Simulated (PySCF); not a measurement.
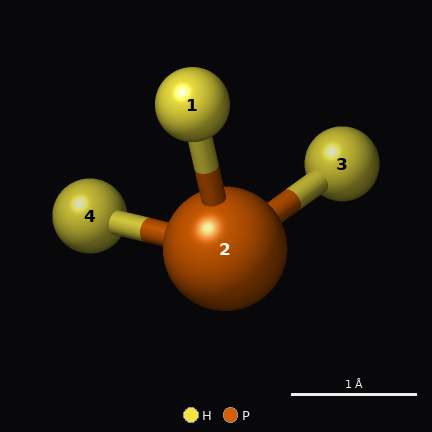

The computed structure is the end point of a PBE0-D4/def2-TZVP optimisation. No frequency run is at hand to confirm it as a minimum.

Which atoms are bonded, and how long are the bonds?

```csv
bond,length (Å)
H1–P2,1.420
P2–H3,1.420
P2–H4,1.420
```

Run time: the PBE0-D4/def2-TZVP relaxation behind this (4 atoms in its input) needed 2.4 s on 4 threads of Arm Neoverse V2. The host was shared, so the time is rough.
